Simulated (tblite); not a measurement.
# Geometry relaxation, with input and output: C₄H₁₆BNSi (part 2 of 2)

C₄H₁₆BNSi, SMILES CC[Si](C)(C)[BH2-][NH3+]; GFN2-xTB geometry optimisation, gas phase (tblite 0.8.0). It belongs to a series of runs on one base structure; here: constitutional isomer.

Geometry of the input (Å):
```
C  -0.4758  2.1823  0.9406
C  -0.8221  1.3670  -0.3069
Si -0.4046  -0.4596  -0.0525
C  -1.4158  -1.1426  1.3515
C  -0.8602  -1.3835  -1.6075
B  1.4877  -0.7145  0.3195
N  2.3609  0.0002  -0.7309
H  0.6042  2.1176  1.1826
H  -1.0728  1.8312  1.8131
H  -0.7368  3.2497  0.7581
H  -0.2426  1.7443  -1.1658
H  -1.9037  1.4551  -0.5220
H  -1.1228  -0.6528  2.3166
H  -2.4893  -0.9734  1.1685
H  -1.2321  -2.2319  1.4450
H  -1.9482  -1.2718  -1.7981
H  -0.2865  -0.9629  -2.4666
H  -0.6128  -2.4615  -1.4909
H  1.7306  -1.8788  0.3197
H  1.7413  -0.2781  1.4115
H  3.3636  -0.1897  -0.5211
H  2.1965  1.0310  -0.6845
H  2.1363  -0.3504  -1.6698
```

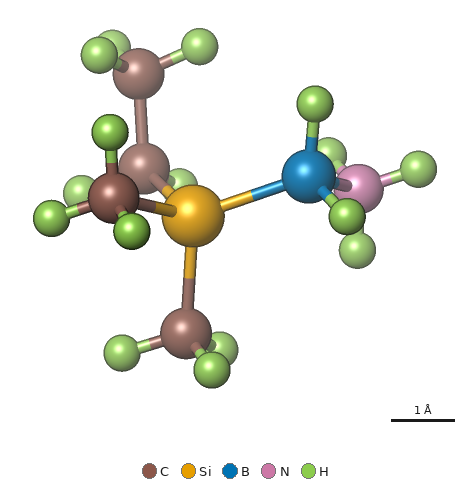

*The geometry at step 46 of the log (ball-and-stick view, seen at a tilt).*

**Trajectory as extended XYZ, continued**
```
23
Properties=species:S:1:pos:R:3:forces:R:3 step=31 energy=-614.22463
C    -0.5000    2.2167    0.9235    0.0040  -0.0090  -0.0060
C    -0.8106    1.3194   -0.2668    0.0030  -0.0140  -0.0130
Si   -0.3201   -0.5334    0.0283    0.0120  -0.0290   0.0000
C    -1.5353   -1.1648    1.3717   -0.0030   0.0010   0.0030
C    -0.9027   -1.3613   -1.6168    0.0070   0.0000   0.0020
B     1.6176   -0.7765    0.4150   -0.0010   0.0050   0.0010
N     2.4550    0.0284   -0.7674   -0.0140  -0.0140   0.0210
H     0.5529    2.1564    1.1929    0.0060   0.0080   0.0020
H    -1.0793    1.9019    1.7873    0.0020   0.0070   0.0000
H    -0.7414    3.2595    0.7134    0.0030  -0.0040   0.0130
H    -0.3001    1.7122   -1.1515    0.0090   0.0100  -0.0060
H    -1.8768    1.3882   -0.4852   -0.0030   0.0160  -0.0060
H    -1.3195   -0.7013    2.3299   -0.0080  -0.0020   0.0010
H    -2.5730   -0.9533    1.1270    0.0000  -0.0080   0.0030
H    -1.4382   -2.2379    1.5080   -0.0050   0.0050  -0.0130
H    -1.9683   -1.2297   -1.7802    0.0140  -0.0060   0.0080
H    -0.3950   -0.9518   -2.4880    0.0010   0.0060   0.0110
H    -0.7056   -2.4290   -1.6022   -0.0020   0.0090   0.0080
H     1.9996   -1.9050    0.3443   -0.0060   0.0120  -0.0130
H     1.9835   -0.2792    1.4368    0.0050   0.0050  -0.0120
H     3.4508   -0.0887   -0.6127   -0.0100   0.0170  -0.0170
H     2.2076    1.0113   -0.7278   -0.0130  -0.0200  -0.0050
H     2.1942   -0.3551   -1.6692    0.0000   0.0040   0.0180
23
Properties=species:S:1:pos:R:3:forces:R:3 step=34 energy=-614.22525
C    -0.4980    2.2154    0.9215    0.0080  -0.0020   0.0060
C    -0.8070    1.3175   -0.2696    0.0060   0.0300   0.0180
Si   -0.3178   -0.5346    0.0320   -0.0020  -0.0030   0.0150
C    -1.5381   -1.1649    1.3706   -0.0060  -0.0050   0.0060
C    -0.9001   -1.3587   -1.6128    0.0040  -0.0080  -0.0040
B     1.6187   -0.7780    0.4164    0.0280   0.0060   0.0090
N     2.4485    0.0280   -0.7668   -0.0030  -0.0010   0.0010
H     0.5554    2.1561    1.1919   -0.0150   0.0080  -0.0020
H    -1.0781    1.8982    1.7846    0.0140   0.0180  -0.0110
H    -0.7400    3.2595    0.7134    0.0060  -0.0370   0.0120
H    -0.2946    1.7125   -1.1526   -0.0040  -0.0080  -0.0040
H    -1.8737    1.3875   -0.4870    0.0130   0.0100  -0.0180
H    -1.3267   -0.7053    2.3316   -0.0040   0.0030  -0.0020
H    -2.5749   -0.9528    1.1222    0.0020  -0.0050   0.0030
H    -1.4419   -2.2384    1.5036   -0.0080  -0.0020  -0.0090
H    -1.9657   -1.2271   -1.7733    0.0040  -0.0100   0.0010
H    -0.3945   -0.9488   -2.4847    0.0070   0.0080   0.0050
H    -0.7023   -2.4257   -1.5976   -0.0040  -0.0110  -0.0030
H     2.0039   -1.9055    0.3421   -0.0150   0.0120  -0.0010
H     1.9936   -0.2771    1.4333   -0.0170  -0.0100   0.0080
H     3.4450   -0.0816   -0.6125    0.0000   0.0130  -0.0230
H     2.1945    1.0090   -0.7293   -0.0150  -0.0040  -0.0040
H     2.1887   -0.3584   -1.6672    0.0020  -0.0040  -0.0010
23
Properties=species:S:1:pos:R:3:forces:R:3 step=37 energy=-614.22572
C    -0.4957    2.2141    0.9208    0.0020   0.0040   0.0040
C    -0.8037    1.3178   -0.2700    0.0040  -0.0180  -0.0050
Si   -0.3159   -0.5357    0.0363   -0.0030   0.0200  -0.0020
C    -1.5411   -1.1656    1.3705    0.0000  -0.0020  -0.0040
C    -0.8977   -1.3579   -1.6101    0.0020  -0.0040   0.0100
B     1.6223   -0.7782    0.4183   -0.0170   0.0070  -0.0050
N     2.4442    0.0278   -0.7665    0.0080   0.0140  -0.0220
H     0.5565    2.1572    1.1916    0.0210  -0.0030   0.0080
H    -1.0761    1.8981    1.7827   -0.0020  -0.0070   0.0210
H    -0.7387    3.2563    0.7143   -0.0050   0.0270  -0.0070
H    -0.2912    1.7115   -1.1538    0.0060  -0.0090   0.0040
H    -1.8698    1.3883   -0.4902    0.0100   0.0070  -0.0080
H    -1.3330   -0.7077    2.3328   -0.0020  -0.0020   0.0030
H    -2.5766   -0.9529    1.1187   -0.0080   0.0020  -0.0020
H    -1.4464   -2.2394    1.4997   -0.0040  -0.0090   0.0040
H    -1.9636   -1.2264   -1.7681    0.0000  -0.0070  -0.0060
H    -0.3933   -0.9453   -2.4814    0.0050  -0.0030   0.0070
H    -0.7009   -2.4251   -1.5956    0.0040  -0.0100  -0.0120
H     2.0061   -1.9049    0.3402   -0.0030  -0.0090   0.0100
H     1.9991   -0.2765    1.4327   -0.0100  -0.0100   0.0300
H     3.4420   -0.0740   -0.6162    0.0110   0.0120  -0.0150
H     2.1835    1.0068   -0.7310   -0.0140   0.0100  -0.0030
H     2.1855   -0.3614   -1.6658   -0.0050  -0.0110  -0.0110
23
Properties=species:S:1:pos:R:3:forces:R:3 step=40 energy=-614.22639
C    -0.4914    2.2135    0.9209   -0.0030   0.0160   0.0040
C    -0.7979    1.3183   -0.2713   -0.0030  -0.0060  -0.0040
Si   -0.3147   -0.5336    0.0423   -0.0020  -0.0300  -0.0160
C    -1.5453   -1.1671    1.3701   -0.0050   0.0010  -0.0040
C    -0.8934   -1.3581   -1.6047   -0.0050  -0.0050  -0.0020
B     1.6247   -0.7771    0.4212   -0.0250  -0.0080   0.0060
N     2.4379    0.0301   -0.7702   -0.0020   0.0020   0.0020
H     0.5612    2.1577    1.1920    0.0060  -0.0010   0.0050
H    -1.0720    1.8961    1.7825    0.0050  -0.0100   0.0110
H    -0.7370    3.2554    0.7160    0.0030   0.0310  -0.0090
H    -0.2840    1.7091   -1.1553    0.0350  -0.0010   0.0090
H    -1.8619    1.3929   -0.4982   -0.0150  -0.0020   0.0140
H    -1.3416   -0.7122    2.3350   -0.0020  -0.0150  -0.0020
H    -2.5800   -0.9537    1.1149   -0.0030   0.0060  -0.0030
H    -1.4522   -2.2421    1.4937    0.0010   0.0080   0.0120
H    -1.9598   -1.2284   -1.7627    0.0040  -0.0030  -0.0060
H    -0.3899   -0.9417   -2.4752    0.0000  -0.0150   0.0110
H    -0.6965   -2.4257   -1.5936    0.0140   0.0100  -0.0050
H     2.0061   -1.9048    0.3399    0.0000   0.0040   0.0110
H     2.0038   -0.2788    1.4377   -0.0060  -0.0080  -0.0070
H     3.4377   -0.0604   -0.6247   -0.0010   0.0200  -0.0120
H     2.1627    1.0054   -0.7344    0.0070   0.0000  -0.0200
H     2.1786   -0.3677   -1.6659   -0.0040   0.0080   0.0050
23
Properties=species:S:1:pos:R:3:forces:R:3 step=43 energy=-614.22695
C    -0.4883    2.2149    0.9213    0.0010  -0.0020  -0.0040
C    -0.7935    1.3182   -0.2721    0.0040   0.0180   0.0200
Si   -0.3146   -0.5353    0.0452   -0.0110   0.0030   0.0100
C    -1.5492   -1.1682    1.3691   -0.0060  -0.0030   0.0030
C    -0.8908   -1.3590   -1.6008   -0.0030  -0.0060  -0.0140
B     1.6235   -0.7773    0.4238    0.0140  -0.0080  -0.0010
N     2.4324    0.0322   -0.7727   -0.0130  -0.0060   0.0160
H     0.5652    2.1582    1.1928   -0.0230   0.0110  -0.0070
H    -1.0677    1.8935    1.7835    0.0130   0.0160  -0.0180
H    -0.7350    3.2582    0.7162    0.0140  -0.0250   0.0080
H    -0.2735    1.7067   -1.1544    0.0130  -0.0050   0.0220
H    -1.8571    1.3958   -0.5023    0.0090  -0.0030   0.0120
H    -1.3484   -0.7177    2.3365    0.0010  -0.0020  -0.0020
H    -2.5830   -0.9532    1.1113    0.0010   0.0030  -0.0010
H    -1.4566   -2.2434    1.4909   -0.0050   0.0000   0.0060
H    -1.9567   -1.2303   -1.7595   -0.0090  -0.0070  -0.0100
H    -0.3869   -0.9407   -2.4692    0.0070   0.0000  -0.0140
H    -0.6908   -2.4256   -1.5928    0.0090  -0.0110   0.0030
H     2.0061   -1.9044    0.3413    0.0030  -0.0010   0.0030
H     2.0060   -0.2817    1.4405   -0.0120   0.0040  -0.0180
H     3.4341   -0.0470   -0.6328   -0.0110   0.0110  -0.0010
H     2.1474    1.0047   -0.7400    0.0080   0.0030  -0.0180
H     2.1726   -0.3718   -1.6655   -0.0030   0.0080   0.0060
23
Properties=species:S:1:pos:R:3:forces:R:3 step=46 energy=-614.22735
C    -0.4858    2.2159    0.9213    0.0060  -0.0060   0.0040
C    -0.7896    1.3189   -0.2707    0.0070  -0.0200   0.0030
Si   -0.3154   -0.5367    0.0484    0.0020   0.0060   0.0000
C    -1.5532   -1.1695    1.3688    0.0000  -0.0020   0.0040
C    -0.8891   -1.3605   -1.5995    0.0050   0.0020  -0.0020
B     1.6238   -0.7785    0.4254   -0.0030   0.0040  -0.0130
N     2.4271    0.0334   -0.7730   -0.0030   0.0090  -0.0100
H     0.5665    2.1602    1.1930    0.0190   0.0060   0.0010
H    -1.0636    1.8938    1.7830   -0.0130   0.0100   0.0110
H    -0.7321    3.2583    0.7168   -0.0010   0.0030  -0.0010
H    -0.2638    1.7041   -1.1508   -0.0030  -0.0010   0.0110
H    -1.8525    1.3976   -0.5037    0.0130   0.0030   0.0010
H    -1.3538   -0.7219    2.3376    0.0000   0.0100   0.0040
H    -2.5857   -0.9523    1.1082   -0.0050  -0.0010   0.0030
H    -1.4614   -2.2446    1.4898   -0.0110  -0.0090  -0.0010
H    -1.9554   -1.2328   -1.7586    0.0040  -0.0140  -0.0140
H    -0.3839   -0.9399   -2.4663   -0.0020  -0.0010  -0.0130
H    -0.6858   -2.4267   -1.5922   -0.0010  -0.0010   0.0030
H     2.0072   -1.9045    0.3426    0.0080  -0.0100  -0.0040
H     2.0065   -0.2829    1.4408   -0.0030   0.0150  -0.0010
H     3.4305   -0.0351   -0.6395   -0.0080  -0.0060   0.0140
H     2.1370    1.0046   -0.7468   -0.0060   0.0090   0.0010
H     2.1678   -0.3738   -1.6644   -0.0070  -0.0070   0.0000
23
Properties=species:S:1:pos:R:3:forces:R:3 step=48 energy=-614.22759
C    -0.4837    2.2157    0.9217    0.0070   0.0060   0.0170
C    -0.7867    1.3183   -0.2693    0.0040  -0.0090   0.0000
Si   -0.3160   -0.5366    0.0502    0.0060  -0.0300  -0.0120
C    -1.5553   -1.1705    1.3691    0.0000   0.0000   0.0010
C    -0.8876   -1.3613   -1.5993    0.0040   0.0020  -0.0010
B     1.6239   -0.7788    0.4251   -0.0110   0.0020   0.0030
N     2.4232    0.0348   -0.7739    0.0020   0.0100  -0.0150
H     0.5686    2.1620    1.1929    0.0240  -0.0020   0.0100
H    -1.0621    1.8950    1.7832   -0.0110   0.0020   0.0210
H    -0.7302    3.2579    0.7175   -0.0050   0.0130  -0.0110
H    -0.2585    1.7027   -1.1477    0.0030   0.0010  -0.0080
H    -1.8485    1.3992   -0.5045   -0.0030   0.0020  -0.0020
H    -1.3563   -0.7233    2.3384   -0.0030   0.0040  -0.0020
H    -2.5874   -0.9520    1.1072    0.0000  -0.0020   0.0070
H    -1.4647   -2.2461    1.4889   -0.0100   0.0020   0.0000
H    -1.9542   -1.2359   -1.7598    0.0150  -0.0120  -0.0110
H    -0.3823   -0.9398   -2.4662   -0.0080  -0.0090   0.0000
H    -0.6826   -2.4276   -1.5911   -0.0010   0.0130   0.0010
H     2.0081   -1.9054    0.3430    0.0060   0.0090  -0.0080
H     2.0060   -0.2821    1.4404    0.0000   0.0110  -0.0040
H     3.4271   -0.0291   -0.6414   -0.0040  -0.0110   0.0140
H     2.1303    1.0054   -0.7505   -0.0100   0.0040   0.0060
H     2.1642   -0.3757   -1.6637   -0.0040  -0.0070  -0.0040
23
Properties=species:S:1:pos:R:3:forces:R:3 step=51 energy=-614.22800
C    -0.4793    2.2164    0.9246    0.0010   0.0060   0.0050
C    -0.7810    1.3163   -0.2660    0.0010   0.0180   0.0050
Si   -0.3167   -0.5406    0.0522   -0.0050  -0.0090  -0.0010
C    -1.5592   -1.1721    1.3696   -0.0030   0.0010  -0.0050
C    -0.8847   -1.3626   -1.5994   -0.0020  -0.0070  -0.0050
B     1.6230   -0.7791    0.4245    0.0010   0.0050   0.0100
N     2.4167    0.0383   -0.7770   -0.0060  -0.0080   0.0030
H     0.5744    2.1651    1.1944   -0.0140  -0.0070   0.0180
H    -1.0603    1.8983    1.7862    0.0200   0.0030   0.0050
H    -0.7272    3.2583    0.7167    0.0040  -0.0080  -0.0070
H    -0.2484    1.6998   -1.1424    0.0000  -0.0040  -0.0110
H    -1.8416    1.4015   -0.5054   -0.0020  -0.0030   0.0000
H    -1.3613   -0.7251    2.3394    0.0000  -0.0040  -0.0090
H    -2.5904   -0.9513    1.1059    0.0000   0.0020   0.0060
H    -1.4724   -2.2483    1.4882   -0.0050   0.0070   0.0060
H    -1.9510   -1.2428   -1.7636   -0.0020   0.0010  -0.0010
H    -0.3802   -0.9408   -2.4664    0.0030  -0.0050   0.0020
H    -0.6771   -2.4280   -1.5896    0.0080  -0.0040  -0.0050
H     2.0110   -1.9051    0.3427    0.0070   0.0270  -0.0090
H     2.0047   -0.2791    1.4386    0.0020   0.0030  -0.0040
H     3.4206   -0.0201   -0.6431   -0.0060  -0.0100   0.0030
H     2.1180    1.0075   -0.7568   -0.0090  -0.0100   0.0040
H     2.1576   -0.3796   -1.6633    0.0070   0.0060  -0.0090
23
Properties=species:S:1:pos:R:3:forces:R:3 step=54 energy=-614.22829
C    -0.4763    2.2174    0.9269   -0.0010  -0.0100  -0.0140
C    -0.7772    1.3162   -0.2634   -0.0010  -0.0160  -0.0070
Si   -0.3175   -0.5442    0.0532   -0.0060   0.0320   0.0020
C    -1.5624   -1.1731    1.3690   -0.0040   0.0000  -0.0020
C    -0.8832   -1.3644   -1.6000    0.0010  -0.0050   0.0010
B     1.6226   -0.7783    0.4253   -0.0030   0.0120  -0.0130
N     2.4122    0.0394   -0.7788   -0.0070  -0.0060   0.0040
H     0.5766    2.1662    1.1986   -0.0030  -0.0020   0.0090
H    -1.0567    1.9012    1.7896    0.0060   0.0000  -0.0020
H    -0.7251    3.2579    0.7146    0.0080   0.0040   0.0060
H    -0.2427    1.6970   -1.1406   -0.0070  -0.0010   0.0090
H    -1.8375    1.4019   -0.5054    0.0070   0.0020   0.0070
H    -1.3650   -0.7265    2.3388    0.0060   0.0030   0.0010
H    -2.5927   -0.9502    1.1054   -0.0120   0.0060  -0.0040
H    -1.4789   -2.2490    1.4889    0.0000  -0.0070   0.0040
H    -1.9494   -1.2467   -1.7657   -0.0080   0.0010   0.0020
H    -0.3787   -0.9417   -2.4662    0.0090   0.0020  -0.0020
H    -0.6730   -2.4290   -1.5900    0.0050  -0.0150  -0.0080
H     2.0151   -1.9011    0.3409    0.0100  -0.0040   0.0020
H     2.0048   -0.2761    1.4372    0.0040   0.0070   0.0090
H     3.4161   -0.0161   -0.6437   -0.0070  -0.0030  -0.0010
H     2.1090    1.0072   -0.7601   -0.0030  -0.0070   0.0020
H     2.1550   -0.3811   -1.6645    0.0070   0.0070  -0.0050
23
Properties=species:S:1:pos:R:3:forces:R:3 step=57 energy=-614.22843
C    -0.4743    2.2172    0.9273    0.0030  -0.0020   0.0020
C    -0.7749    1.3157   -0.2628   -0.0030   0.0000   0.0000
Si   -0.3186   -0.5439    0.0542    0.0000  -0.0090  -0.0010
C    -1.5648   -1.1736    1.3687   -0.0040   0.0020   0.0010
C    -0.8819   -1.3658   -1.6000    0.0030  -0.0020   0.0010
B     1.6220   -0.7770    0.4251    0.0000  -0.0020   0.0020
N     2.4081    0.0397   -0.7797    0.0010   0.0020  -0.0050
H     0.5780    2.1664    1.2013    0.0050  -0.0040  -0.0020
H    -1.0538    1.9021    1.7908   -0.0070  -0.0030  -0.0050
H    -0.7226    3.2579    0.7147    0.0080   0.0000   0.0040
H    -0.2392    1.6958   -1.1391   -0.0020   0.0020   0.0000
H    -1.8344    1.4034   -0.5058   -0.0070   0.0020   0.0040
H    -1.3666   -0.7275    2.3387    0.0020   0.0030  -0.0010
H    -2.5951   -0.9494    1.1051   -0.0030   0.0030  -0.0010
H    -1.4821   -2.2498    1.4889   -0.0010   0.0020  -0.0020
H    -1.9484   -1.2496   -1.7668    0.0050  -0.0030   0.0030
H    -0.3768   -0.9423   -2.4659    0.0020  -0.0010   0.0050
H    -0.6694   -2.4304   -1.5902   -0.0010   0.0000  -0.0040
H     2.0175   -1.8992    0.3403    0.0000  -0.0010   0.0060
H     2.0053   -0.2742    1.4371   -0.0010   0.0040  -0.0030
H     3.4120   -0.0131   -0.6443    0.0000   0.0010   0.0000
H     2.1019    1.0064   -0.7620   -0.0010   0.0020   0.0010
H     2.1532   -0.3817   -1.6656    0.0020   0.0030  -0.0050
```

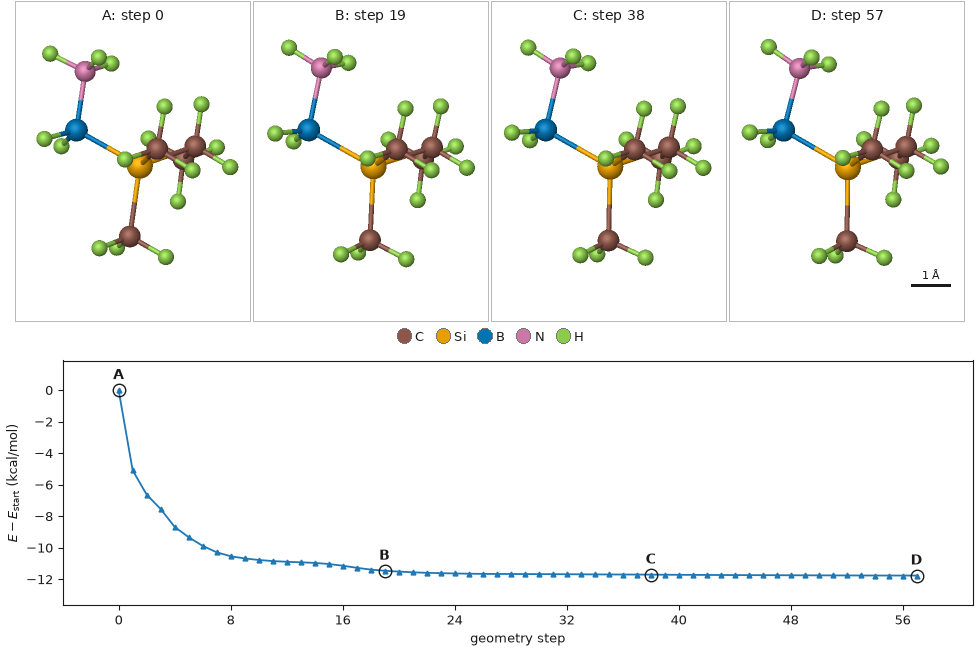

*Frames of the relaxation (ball-and-stick view, seen at an oblique angle) above the curves, on which the letters mark them (steps are counted from 0).*

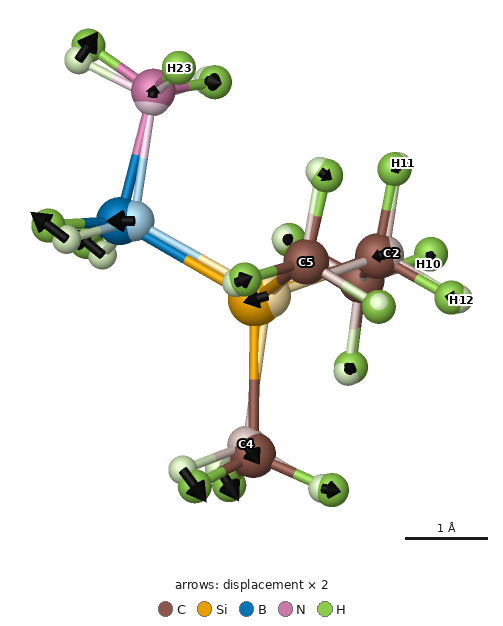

*Start (faint) and end (solid) with the displacements as black arrows, magnified 2 times (ball-and-stick view, seen at an oblique angle). The two geometries are laid on each other by the best rigid fit.*

The energy falls by 11.8 kcal/mol in 57 geometry steps. The largest force component goes from 1.6 to 0.009 eV/Å. The atom that moves furthest after the best rigid fit is H19 (0.29 Å). Largest moves by element: H 0.29 Å, B 0.18 Å, Si 0.16 Å, C 0.15 Å, N 0.08 Å. Distances before and after: B6–N7 1.542 → 1.654 Å, Si3–C5 1.865 → 1.931 Å, Si3–C4 1.860 → 1.918 Å, C2–Si3 1.891 → 1.941 Å. Among the angles that change: C4–Si3–B6 109.7° → 117.9°, C2–Si3–C5 108.2° → 101.5°, Si3–B6–H19 109.1° → 114.9°. (Atoms are counted from 1 in the order of the input.)

**Key numbers**

```json
{"quantity": "outcome", "value": "converged"}
{"quantity": "total energy", "value": "−614.2284 eV"}
{"quantity": "wall time", "value": "0.8 s"}
{"quantity": "peak memory", "value": "0.18 GiB"}
```

Hardware used: one thread of Arm Neoverse N1. The host was shared with other jobs.
